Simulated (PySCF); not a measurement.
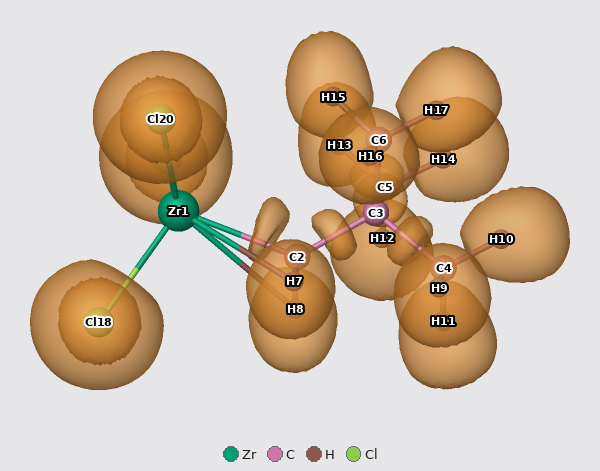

Figure. C5H11Cl3Zr. Isosurface of the ELF at 0.8 (orange), seen from one side. Core shells and regions of very low density are left out.

Geometry: PBE0-D3(BJ)/def2-SVP; core potentials replace the inner electrons of Zr.

Method: CAM-B3LYP/def2-SVPD, SCF density, gas phase, scalar-relativistic core potentials on the heavy atoms (PySCF).

```yaml
atoms:
  - { symbol: Zr, position_ang: [1.4381, -0.1616, -2.2778] }
  - { symbol: C, position_ang: [1.0394, 0.0045, -0.1531] }
  - { symbol: C, position_ang: [-0.3236, 0.0411, 0.5614] }
  - { symbol: C, position_ang: [-0.0839, 0.0325, 2.0761] }
  - { symbol: C, position_ang: [-1.0824, 1.3156, 0.1833] }
  - { symbol: C, position_ang: [-1.1591, -1.1836, 0.1791] }
  - { symbol: H, position_ang: [1.6425, -0.8572, 0.2145] }
  - { symbol: H, position_ang: [1.6364, 0.9059, 0.1085] }
  - { symbol: H, position_ang: [0.4565, -0.8757, 2.3867] }
  - { symbol: H, position_ang: [-1.0376, 0.0643, 2.6273] }
  - { symbol: H, position_ang: [0.5151, 0.9033, 2.3857] }
  - { symbol: H, position_ang: [-0.4959, 2.2162, 0.4251] }
  - { symbol: H, position_ang: [-1.3161, 1.3478, -0.8920] }
  - { symbol: H, position_ang: [-2.0337, 1.3771, 0.7348] }
  - { symbol: H, position_ang: [-1.4065, -1.1917, -0.8949] }
  - { symbol: H, position_ang: [-0.6275, -2.1211, 0.4065] }
  - { symbol: H, position_ang: [-2.1096, -1.1931, 0.7356] }
  - { symbol: Cl, position_ang: [3.7628, 0.0528, -2.4240] }
  - { symbol: Cl, position_ang: [0.3450, 1.6099, -3.3317] }
  - { symbol: Cl, position_ang: [0.7026, -2.2727, -2.9517] }
```

### What do the ELF domains correspond to?

The surface consists of four regions between bonded C–C atoms (shared pairs), eleven regions around hydrogen nuclei, one region wrapped around C (its valence shell) and three regions wrapped around Cl (the valence shell of each). Profiles from the grid: C–C (1.53 Å): the ELF peaks at about 0.95 between the atoms, as expected for a covalent bond. C–Zr (2.17 Å): the ELF peaks at about 0.90 in the valence shell of C, 0.7 Å from its nucleus, and is about 0.55 at the midpoint.

The TDDFT CAM-B3LYP/def2-SVPD run behind this (20 atoms in its input) took 4.4 min of wall time on one thread of Arm Neoverse V1, with a peak memory of 1.9 GiB. The host was shared, so the time is rough.
